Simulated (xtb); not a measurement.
# C2H3FNSi (SMILES [C]#C[SiH](N)F): a chain of runs

Aim: a geometry optimisation (GFN2-xTB), then vibrational wavenumbers, then vibrational wavenumbers (GFN2-xTB) of C2H3FNSi. 

The results are computed with xtb 6.7.1 later snapshot.

## Step 1: The system as given

C2H3FNSi has 8 atoms, charge 0, and is taken as a doublet. As SMILES, `[C]#C[SiH](N)F`. Geometry: relaxed at GFN2-xTB. This is one conformer, not always the lowest. The run starts from this shape.

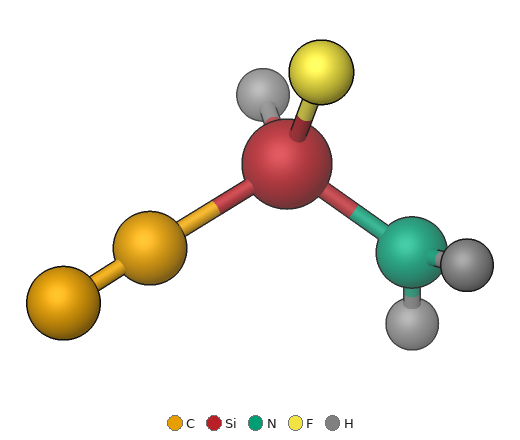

Viewed from a chosen angle; carbon amber, silicon red, nitrogen teal, fluorine yellow, hydrogen grey.

## Step 2: A structure relaxation at GFN2-xTB (run 1)

Contents of struc.xyz:

```xyz
8
start
C      2.34080    -0.98102     1.36267
C      1.39894    -0.37432     0.93271
Si    -0.05042     0.55758     0.21391
N     -1.05787    -0.40022    -0.78316
F      0.53294     1.67521    -0.78160
H     -0.79894     1.22690     1.26077
H     -1.48945    -1.23785    -0.43404
H     -0.87600    -0.46629    -1.77125
```

Run with:

```
$ xtb struc.xyz --gfn2 --uhf 1 --opt vtight > out.txt
```

Standard output:

```text
* xtb version 6.7.1
[...]
          :  # basis functions                  29          :
[...]
          :  # electrons                        27          :
[...]
          :  Hamiltonian                  GFN2-xTB          :
[...]
          :  net charge                          0          :
          :  unpaired electrons                  1          :
[...]
   *** convergence criteria satisfied after 15 iterations ***
[...]
   *** GEOMETRY OPTIMIZATION CONVERGED AFTER 7 ITERATIONS ***
[...]
   *** convergence criteria satisfied after 3 iterations ***
[...]
         ::                     SUMMARY                     ::
         :::::::::::::::::::::::::::::::::::::::::::::::::::::
         :: total energy             -15.087592855089 Eh    ::
         :: gradient norm              0.000083520360 Eh/a0 ::
         :: HOMO-LUMO gap              4.259214515366 eV    ::
         ::.................................................::
         :: SCC energy               -15.292870233529 Eh    ::
         :: -> isotropic ES            0.037901346179 Eh    ::
         :: -> anisotropic ES          0.002624682495 Eh    ::
         :: -> anisotropic XC          0.004481353023 Eh    ::
         :: -> dispersion             -0.004459904363 Eh    ::
         :: repulsion energy           0.205277378440 Eh    ::
         :: add. restraining           0.000000000000 Eh    ::
         :: total charge               0.000000000001 e     ::
         :::::::::::::::::::::::::::::::::::::::::::::::::::::
[...]
          | TOTAL ENERGY              -15.087592855089 Eh   |
          | GRADIENT NORM               0.000083520360 Eh/α |
          | HOMO-LUMO GAP               4.259214515366 eV   |
           -------------------------------------------------
[...]
```

Standard error:

```text
normal termination of xtb
```

It took 0.05 s on 1 thread of Arm Neoverse V1, shared host.

The path in brief:

```tsv
step	energy from the first frame kept (eV)
0	0.0000
1	0.0000
2	0.0000
3	-0.0001
4	-0.0001
5	-0.0001
6	-0.0001
```

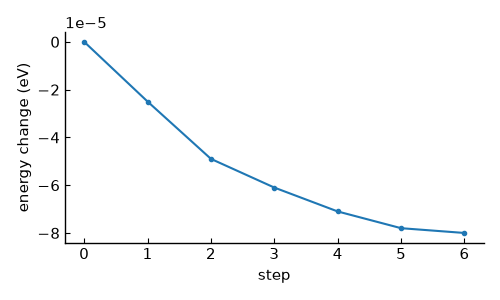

Energy along the run.

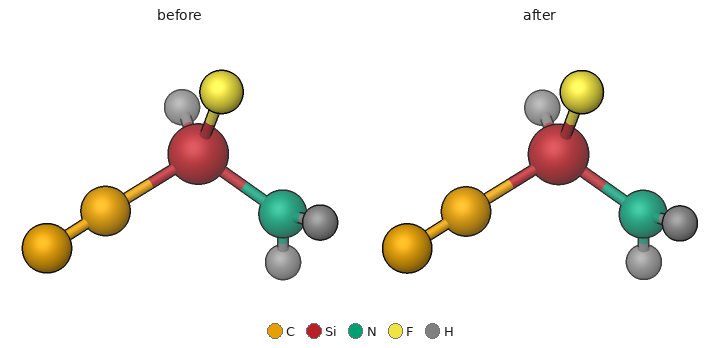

Before and after, at one scale.

After the run. Bond lengths: C1–C2 1.200 Å, C2–Si3 1.867 Å, Si3–N4 1.711 Å, Si3–F5 1.606 Å, Si3–H6 1.450 Å, N4–H7 1.005 Å, N4–H8 1.007 Å. Angles: C1–C2–Si3 178.9°, C2–Si3–N4 113.7°, C2–Si3–F5 107.7°, N4–Si3–F5 104.0°, C2–Si3–H6 110.8°, N4–Si3–H6 112.0°, F5–Si3–H6 108.3°, Si3–N4–H7 121.3°, Si3–N4–H8 120.0°, H7–N4–H8 111.3°.

## Step 3: Vibrational wavenumbers at GFN2-xTB (run 2)

Contents of start.xyz:

```xyz
8

C      2.342871    -0.978015     1.363323
C      1.400892    -0.376058     0.927003
Si    -0.050475     0.557411     0.214078
N     -1.058209    -0.398875    -0.784158
F      0.530765     1.677424    -0.779410
H     -0.799109     1.223274     1.262876
H     -1.501370    -1.229897    -0.434097
H     -0.865366    -0.475274    -1.769605
```

Run with:

```
$ xtb --gfn 2 --hess --uhf 1 -- start.xyz | tee xtb.out
```

Standard output:

```text
* xtb version 6.7.1
[...]
          :  # basis functions                  29          :
[...]
          :  # electrons                        27          :
[...]
          :  Hamiltonian                  GFN2-xTB          :
[...]
          :  net charge                          0          :
          :  unpaired electrons                  1          :
[...]
   *** convergence criteria satisfied after 15 iterations ***
[...]
         ::                     SUMMARY                     ::
         :::::::::::::::::::::::::::::::::::::::::::::::::::::
         :: total energy             -15.087592855060 Eh    ::
         :: gradient norm              0.000083470875 Eh/a0 ::
         :: HOMO-LUMO gap              4.259199711011 eV    ::
         ::.................................................::
         :: SCC energy               -15.292870304082 Eh    ::
         :: -> isotropic ES            0.037900414290 Eh    ::
         :: -> anisotropic ES          0.002624667331 Eh    ::
         :: -> anisotropic XC          0.004481285707 Eh    ::
         :: -> dispersion             -0.004459900202 Eh    ::
         :: repulsion energy           0.205277449022 Eh    ::
         :: add. restraining           0.000000000000 Eh    ::
         :: total charge               0.000000000001 e     ::
         :::::::::::::::::::::::::::::::::::::::::::::::::::::
[...]
        14        1.0000           -0.3673071              -9.9949 (HOMO)
        15                         -0.2107835              -5.7357 (LUMO)
[...]
          | TOTAL ENERGY              -15.087592855169 Eh   |
          | TOTAL ENTHALPY            -15.035920418358 Eh   |
          | TOTAL FREE ENERGY         -15.074742773884 Eh   |
          | GRADIENT NORM               0.000083696336 Eh/α |
[...]
```

Standard error:

```text
normal termination of xtb
```

It also wrote vibspectrum:

```text
$vibrational spectrum
#  mode     symmetry     wave number   IR intensity    selection rules
#                         cm**(-1)      (km*mol⁻¹)        IR
     1                      -0.00         0.00000          -
     2                      -0.00         0.00000          -
     3                      -0.00         0.00000          -
     4                       0.00         0.00000          -
     5                       0.00         0.00000          -
     6                       0.00         0.00000          -
     7        a            112.61         5.39550         YES
     8        a            146.86         5.15353         YES
     9        a            192.44        12.80538         YES
    10        a            220.42         8.96316         YES
    11        a            242.21         6.87291         YES
    12        a            273.82        35.55525         YES
    13        a            453.75       245.61146         YES
    14        a            595.18        40.23224         YES
    15        a            615.39        31.06651         YES
    16        a            650.22       175.13194         YES
    17        a            766.54         6.79628         YES
    18        a            844.71       293.01343         YES
    19        a            931.82       138.27685         YES
    20        a           1495.83        56.10990         YES
    21        a           2212.19         6.11965         YES
    22        a           2345.07       180.23832         YES
    23        a           3486.24        24.65561         YES
    24        a           3537.53         3.41583         YES
$end
```

Run time: 0.16 s. Hardware: 1 thread of Arm Neoverse V1, shared host.

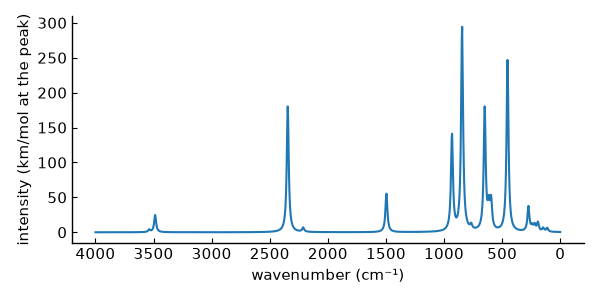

Harmonic infrared spectrum, unscaled, lines broadened by 10 cm⁻¹.

## Step 4: The harmonic vibrations at GFN2-xTB (intensities PTB) (run 3)

Contents of xcontrol:

```
$chrg 0
$spin 1
$end
```

Contents of input.xyz:

```xyz
8
C2H3FNSi
C      2.34287100    -0.97801500     1.36332300
C      1.40089200    -0.37605800     0.92700300
Si    -0.05047500     0.55741100     0.21407800
N     -1.05820900    -0.39887500    -0.78415800
F      0.53076500     1.67742400    -0.77941000
H     -0.79910900     1.22327400     1.26287600
H     -1.50137000    -1.22989700    -0.43409700
H     -0.86536600    -0.47527400    -1.76960500
```

Run with:

```
$ xtb input.xyz --ptb --hess --raman -I xcontrol > run.log 2> xtb.err
```

Standard output:

```text
* xtb version 6.7.1
[...]
          :  # basis functions                  29          :
[...]
          :  # electrons                        27          :
[...]
          :  Hamiltonian                  GFN2-xTB          :
[...]
          :  net charge                          0          :
          :  unpaired electrons                  1          :
[...]
   *** convergence criteria satisfied after 15 iterations ***
[...]
         ::                     SUMMARY                     ::
         :::::::::::::::::::::::::::::::::::::::::::::::::::::
         :: total energy             -15.087592855060 Eh    ::
         :: gradient norm              0.000083470875 Eh/a0 ::
         :: HOMO-LUMO gap              4.259199711011 eV    ::
         ::.................................................::
         :: SCC energy               -15.292870304082 Eh    ::
         :: -> isotropic ES            0.037900414290 Eh    ::
         :: -> anisotropic ES          0.002624667331 Eh    ::
         :: -> anisotropic XC          0.004481285707 Eh    ::
         :: -> dispersion             -0.004459900202 Eh    ::
         :: repulsion energy           0.205277449022 Eh    ::
         :: add. restraining           0.000000000000 Eh    ::
         :: total charge               0.000000000001 e     ::
         :::::::::::::::::::::::::::::::::::::::::::::::::::::
[...]
        14        1.0000           -0.3673071              -9.9949 (HOMO)
        15                         -0.2107835              -5.7357 (LUMO)
[...]
          | TOTAL ENERGY              -15.087592855169 Eh   |
          | TOTAL ENTHALPY            -15.035920418358 Eh   |
          | TOTAL FREE ENERGY         -15.074742773884 Eh   |
          | GRADIENT NORM               0.000083696336 Eh/α |
[...]
```

Standard error:

```text
normal termination of xtb
```

It took 1.4 s on 1 thread of Arm Neoverse V1, shared host.

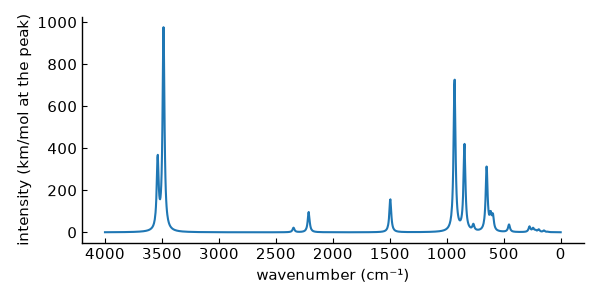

Harmonic infrared spectrum, unscaled, lines broadened by 10 cm⁻¹.

## Step 5: Summary of results

```
                                       quantity          value
       run 1, GFN2-xTB: total energy at the end   -15.08759 Eh
                 run 1, GFN2-xTB: dipole moment         3.14 D
   run 1, GFN2-xTB: HOMO energy (partly filled)       -9.99 eV
                   run 1, GFN2-xTB: LUMO energy       -5.74 eV
             run 1, GFN2-xTB: dispersion energy  -11.71 kJ/mol
run 1, GFN2-xTB: mean polarisability (D4 model)     60.2 bohr³
    run 2, GFN2-xTB: lowest harmonic wavenumber       113 cm⁻¹
   run 2, GFN2-xTB: highest harmonic wavenumber      3538 cm⁻¹
             run 2, GFN2-xTB: zero-point energy   114.4 kJ/mol
```

**Reading.** The optimisation (run 1, GFN2-xTB) took 7 steps and changed the energy by -0.000 eV. Mulliken charges (run 1, GFN2-xTB) run from -0.38 on N4 to +0.58 on Si3. All 18 modes (run 2, GFN2-xTB) are real, so the shape is a minimum at this level. All 18 modes (run 3, GFN2-xTB) are real, so the shape is a minimum at this level. Mulliken charges (run 3, GFN2-xTB) run from -0.38 on N4 to +0.58 on Si3.
